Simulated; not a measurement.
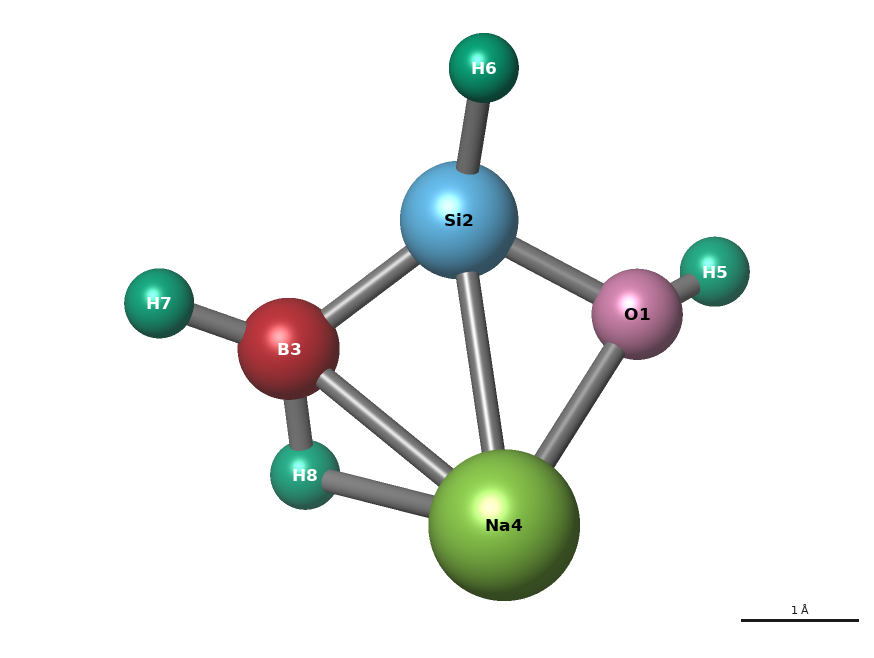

Orthographic view with a scale bar. The geometry was computed by an optimisation with PBE0-D4/def2-TZVP. No frequency run is at hand to confirm it as a minimum.

Write Cartesian coordinates in Å in the frame of the picture: x to the right, y up, z towards the viewer, origin at the mean of the atomic positions.

```xyz
8
BH4NaOSi
O    1.66   0.01   0.00
Si   0.13   0.82   0.03
B   -1.33  -0.28  -0.20
Na   0.52  -1.80   0.79
H    2.32   0.38  -0.59
H    0.34   2.13   0.71
H   -2.45   0.11   0.01
H   -1.19  -1.37  -0.75
```

Run time: the PBE0-D4/def2-TZVP run behind this (8 atoms in its input) needed 12 s (wall time) on 2 threads of AMD EPYC 9B45. The host was shared, and the program was a development build.
